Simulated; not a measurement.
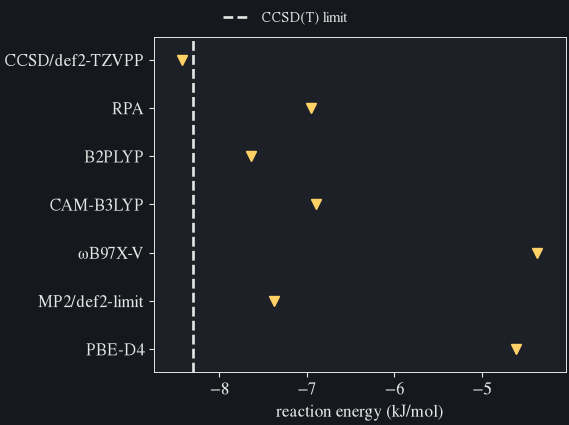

Electronic reaction energy of C₂H₆OSi (CC[Si]O) [singlet] + SiN₂H₄ClF (N[Si](N)(F)Cl) → C₂H₅ClSi (CC[Si]Cl) [singlet] + SiN₂H₅OF (N[Si](N)(O)F) (SMILES in brackets) at several levels (functionals in def2-TZVPP unless a basis is named), isolated molecules at PBE0-D4 triple-zeta geometries, minima by their frequencies, no zero-point or thermal terms. The line is frozen-core CCSD(T) at the basis limit (MP2 extrapolated from triple and quadruple zeta, plus CCSD(T) less MP2 in a smaller set). RPA and B2PLYP hold a correlation term that converges slowly with the basis, so part of the distance to the limit is basis error. No dispersion term is added to B2PLYP and CAM-B3LYP. The distance of CCSD/def2-TZVPP to the limit includes basis error.

Question: Which level comes closest to the line (CCSD(T) limit), and which misses most?

Answer: Closest CCSD/def2-TZVPP (−8.4 kJ/mol), against −8.3 kJ/mol; farthest ωB97X-V (−4.4 kJ/mol).

Question: What range do the values span, the line included?

Answer: From −8.4 kJ/mol (CCSD/def2-TZVPP) to −4.4 kJ/mol (ωB97X-V).

Note: one conformer of each flexible molecule.
